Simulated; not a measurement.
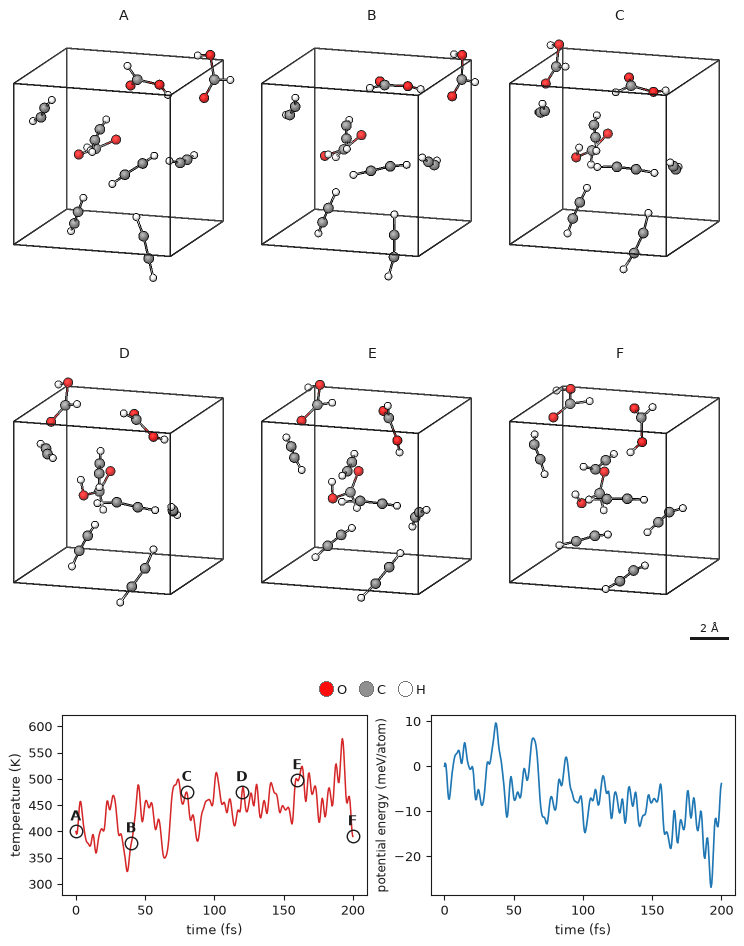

A Born-Oppenheimer molecular dynamics run of a periodic cell with 3 HCOOH + 6 C2H2 at 0.73 g/cm³, 200 fs long. It starts from the last geometry of an earlier run, with fresh velocities. Frames (A at 0 fs, B at 40 fs, C at 80 fs, D at 120 fs, E at 160 fs, F at 200 fs) and the history of the run. A ball-and-stick model of the simulation cell, seen slightly off an axis. Atoms that leave the cell re-enter on the other side.

These are results of DFT PBE, scalar-relativistic, plane waves, PAW, not measurements. Set-up: plane-wave cutoff 420 eV; k-point mesh 1 × 1 × 1; Fermi-Dirac smearing 0.02 eV; Nosé-Hoover thermostat (NVT); set temperature 400 K; time step 0.5 fs; thermostat time 200.0 fs.

Input
```yaml
crystal:
  lattice:
    - [8.749905, 0.0, 0.0]
    - [0.0, 8.749905, 0.0]
    - [0.0, 0.0, 8.749905]
  atoms:
    - { symbol: O, position: [0.71738372, 0.61668324, 0.90538835] }
    - { symbol: C, position: [0.56741188, 0.64086041, 0.92063739] }
    - { symbol: O, position: [0.49226758, 0.73615505, 0.85795616] }
    - { symbol: H, position: [0.74806759, 0.68484789, 0.82950243] }
    - { symbol: H, position: [0.5285418, 0.57057674, 1.01826871] }
    - { symbol: O, position: [0.9597339, 0.85841613, 1.05528376] }
    - { symbol: C, position: [1.00302592, 0.80813802, 0.9163922] }
    - { symbol: O, position: [0.93697019, 0.80957995, 0.79713332] }
    - { symbol: H, position: [0.86161983, 0.91257764, 1.03308349] }
    - { symbol: H, position: [1.11809954, 0.76900721, 0.93143011] }
    - { symbol: O, position: [0.11461746, -0.12513531, 0.37098414] }
    - { symbol: C, position: [0.17653267, 0.01356364, 0.38160583] }
    - { symbol: O, position: [0.29892232, 0.03587716, 0.44147082] }
    - { symbol: H, position: [0.21015766, -0.18269229, 0.41591745] }
    - { symbol: H, position: [0.0909811, 0.10370556, 0.36309556] }
    - { symbol: C, position: [0.76654092, 0.16993456, 1.06673012] }
    - { symbol: C, position: [0.80543475, 0.15199205, 0.93502675] }
    - { symbol: H, position: [0.83918174, 0.13692983, 0.82030113] }
    - { symbol: H, position: [0.71586734, 0.18341396, 1.17895309] }
    - { symbol: C, position: [0.07704323, 0.27229298, 0.73103848] }
    - { symbol: C, position: [0.13201794, 0.17612615, 0.81431338] }
    - { symbol: H, position: [0.20273122, 0.10496464, 0.88450699] }
    - { symbol: H, position: [-0.0027368, 0.35685593, 0.68324807] }
    - { symbol: C, position: [0.24011851, 0.42045678, 0.05229101] }
    - { symbol: C, position: [0.29235326, 0.33491885, 0.14626754] }
    - { symbol: H, position: [0.34603956, 0.27597805, 0.25078256] }
    - { symbol: H, position: [0.18734733, 0.51327702, -0.019652] }
    - { symbol: C, position: [0.87977189, 0.65841678, 0.44291044] }
    - { symbol: C, position: [0.88119227, 0.52197677, 0.4530179] }
    - { symbol: H, position: [0.85195486, 0.40589145, 0.48839036] }
    - { symbol: H, position: [0.8830001, 0.78168621, 0.44427404] }
    - { symbol: C, position: [0.80811671, 1.02952931, 0.55196657] }
    - { symbol: C, position: [0.69437357, 1.03008797, 0.47392841] }
    - { symbol: H, position: [0.6017001, 1.06716713, 0.40119586] }
    - { symbol: H, position: [0.89707151, 0.98621016, 0.61591484] }
    - { symbol: C, position: [0.33438964, 0.62399999, 0.59834824] }
    - { symbol: C, position: [0.34836858, 0.48839547, 0.56262068] }
    - { symbol: H, position: [0.36841539, 0.37825257, 0.51420361] }
    - { symbol: H, position: [0.33602616, 0.7388278, 0.63450661] }
basis:
  ecutwfc: 420.0
kpoints:
  mp_grid: { grid: [1, 1, 1] }
hamiltonian:
  xc: pbe
scf:
  occupations: { method: fermi_dirac, width: 0.02 }
  lower_state_search: "off"
md:
  timestep: 0.5
  n_steps: 400
  ensemble: nvt_nose_hoover
  temperature: 400.0
  initial_velocities: maxwell_boltzmann
  seed: 683990
  nose_hoover: { tau: 200.0, chain_length: 5 }
```

Launched with:
```bash
dft run input.yaml --threads 1 --pin off --max-ram 3072MiB --backend cpu --events-out ev --progress --plain --runs-dir out
```

Q: Describe the run.

A: Root-mean-square distances from the starting positions over the second half, with the common drift of all atoms taken out: H 1.33 Å, C 0.88 Å, O 0.80 Å. The molecules turn and drift from their places. Over the second half the temperature averages 465 K (spread ±32 K). The potential energy in the second half lies on average 10.5 meV per atom below the first frame.

The run took 14 min on 1 thread of Intel(R) Xeon(R) 6975P-C (Granite Rapids), with other jobs on the host, peak memory 0.68 GiB.
